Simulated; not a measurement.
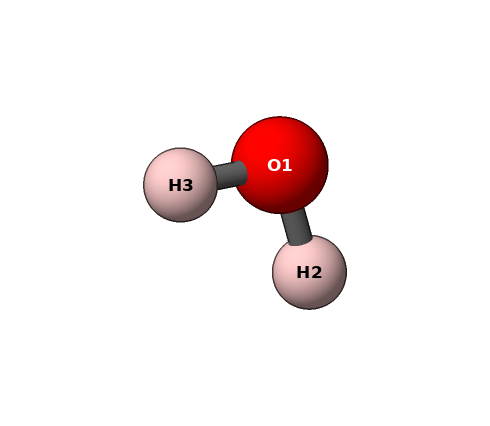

The questions are on Mulliken charges. Computed geometry: PBE0-D4/def2-TZVP optimisation. No frequency run is at hand to confirm it as a minimum. Method: RKS PBE0-D4/def2-TZVP.

List the Mulliken charges.

| atom | value (e) |
| --- | --- |
| O1 | −0.65 |
| H2 | 0.32 |
| H3 | 0.32 |

Mulliken values depend strongly on the basis set and can even reverse the polarity of a bond.

Cost: the PBE0-D4/def2-TZVP relaxation behind this (3 atoms in its input) took 0.55 s on 4 threads of Arm Neoverse V2. The host was shared, so the time is rough. The program was a development build.
